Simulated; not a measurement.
```sh
dft run in.yaml --threads 2 --pin off --events-out ev --progress --plain --max-ram 4352MiB
```

```yaml
crystal:
  periodic: [false, false, false]
  atoms:
    - {symbol: B, position_ang: [-0.962915, 1.489857, 0.221125]}
    - {symbol: S, position_ang: [-1.353407, 0.316657, 1.483211]}
    - {symbol: Al, position_ang: [1.186629, -2.296205, -0.044860]}
    - {symbol: O, position_ang: [2.012050, -3.701299, -0.188900]}
    - {symbol: H, position_ang: [-1.501157, 2.558223, 0.210637]}
    - {symbol: H, position_ang: [-0.158338, 1.162686, -0.590372]}
    - {symbol: H, position_ang: [-2.257195, 1.091183, 2.128682]}
basis:
  gaussian: {orbitals: "def2-TZVPPD.json"}
total_charge: -1
hamiltonian: {xc: pbe, dispersion: d4}
```

Describe the molecule in this file.

Formula AlBH₃OS⁻. Judged by distances it falls into 2 fragments: BH3S, AlO. The point group is Cs. All atoms lie on one plane. Coordination: 1 B trigonal planar; 1 S bent.

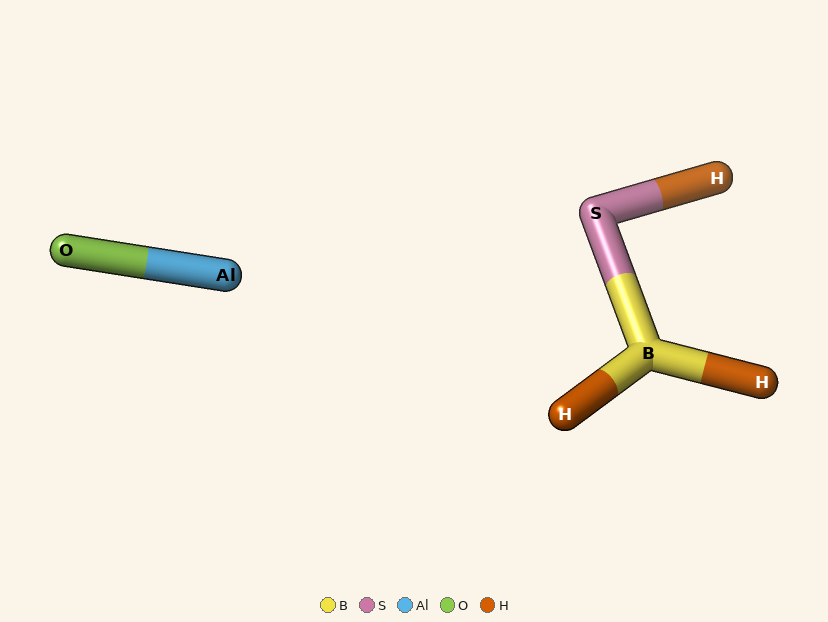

Run time: the PBE-D4/def2-TZVPPD run behind this (7 atoms in its input) took 3 s of wall time on 2 threads of Intel Xeon Platinum 8488C. The host was shared, so the time is rough. The program was a development build.
